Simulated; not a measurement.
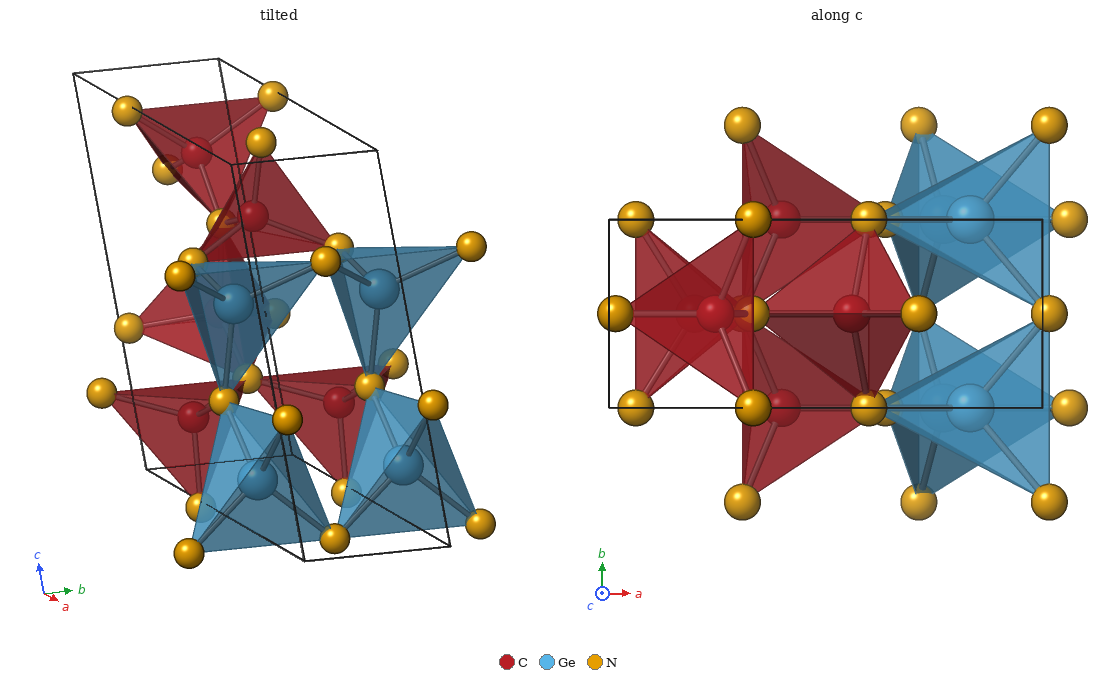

Shown here is a polyhedral view of the crystal, taken slightly off an axis and along the c axis. One conventional unit cell is framed, with atoms on its boundary repeated. A few atoms beyond the faces are included.

GeC$_{2}$N$_{4}$, space group Pm (No. 6), a = 6.875 Å, b = 2.645 Å, c = 6.894 Å, α = 90.00°, β = 117.66°, γ = 90.00°. Its origin is a structure type filled with these elements by a generator (whether the compound takes this form wasn't checked). Earlier steps of the study, as a rule a relaxation of our own, may have changed the cell and positions, so they can lie some per cent off the listed ones. An electronic-structure calculation with the program was run on it.

This one geometry was computed with an electronic-structure code (DFT, plane waves, PAW) at five levels of theory: PBE with spin-orbit coupling, r2SCAN, HSE06, PBE0 and PBE. It was relaxed beforehand with r2SCAN.

Question: Which level gives the highest pressure at this volume, and what does that say about its equilibrium volume?

Answer: Highest: PBE with spin-orbit coupling (6.3 GPa) and PBE (6.3 GPa), which points to the largest equilibrium volume. Lowest, with the smallest volume: HSE06 (-4.2 GPa) and PBE0 (-4.3 GPa). Levels within 0.5 GPa of each other can't be told apart.

Question: How does the band gap change with the level of theory?

Answer: PBE: a gap of 2.40 eV, direct; PBE with spin-orbit coupling: a gap of 2.40 eV, direct; r2SCAN: a gap of 2.77 eV, direct; HSE06: a gap of 3.87 eV, direct; PBE0: a gap of 4.64 eV, direct.

Question: Collect the results in a table.

Answer:
| level | cutoff (eV) | k-mesh of the run's cell | gap (eV) | pressure (GPa) |
| --- | --- | --- | --- | --- |
| PBE with spin-orbit coupling | 420 | 4×10×4 | 2.40 | 6.3 |
| r2SCAN | 500 | 4×10×4 | 2.77 | 0.0 |
| HSE06 | 420 | 4×6×4 | 3.87 | -4.2 |
| PBE0 | 420 | 4×6×4 | 4.64 | -4.3 |
| PBE | 420 | 4×10×4 | 2.40 | 6.3 |

Gaps are taken on the k-mesh, the band path or extra points of each run.

Timing: 5 timed runs behind this (inputs of 14 atoms) needed 7.4 s to 1.9 min of wall time each (median 17 s), on one NVIDIA H100 GPU, with 2 threads of AMD EPYC 7R13 (Zen 3). Among them: PBE band structure, 7.4 s; r2SCAN single point, 11 s; HSE06 single point, 90 s; PBE0 single point, 1.9 min. This isn't a like-for-like benchmark. The hosts were shared, and the program was a development build.
